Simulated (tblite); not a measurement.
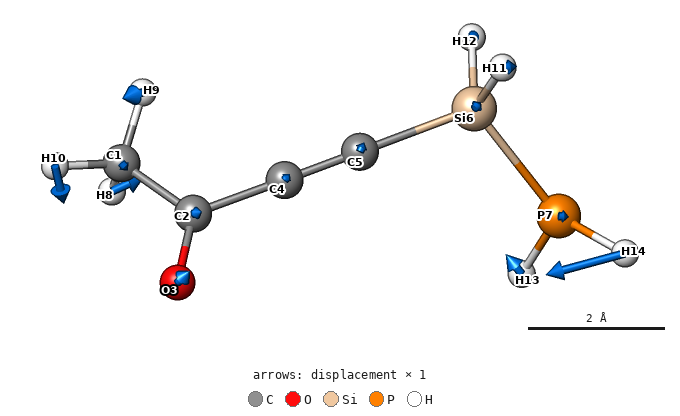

This is a relaxation of C4H7OPSi. The starting structure is drawn; blue arrows show the displacements, at their true length. The two geometries are superimposed by the best rigid fit.

Style: ball-and-stick. Shown face on.

Level of theory: tblite 0.8.0, GFN2-xTB geometry optimisation, gas phase. 

Which element moves most?

Hydrogen: up to 1.23 Å, against 0.31 Å for oxygen.

What did the optimiser do to the structure, and how much energy did it gain?

H14 moves most after the best rigid fit: 1.23 Å. Largest moves by element: H 1.23 Å, O 0.31 Å, C 0.17 Å, Si 0.16 Å, P 0.16 Å. Some distances before and after: Si6–P7 2.148 → 2.245 Å, C2–O3 1.275 → 1.207 Å, C1–H10 1.124 → 1.087 Å, P7–H13 1.416 → 1.384 Å. Among the angles between lasting bonds that change: H13–P7–H14 117.2° → 92.4°, Si6–P7–H14 118.8° → 95.3°, Si6–P7–H13 117.3° → 95.5°. Among other motions, groups turn about C1–C2 by about 35°. Over 107 geometry steps the energy falls by 126.8 kJ/mol. The run took 1.2 s on 1 thread of Arm Neoverse N1, on a shared host.
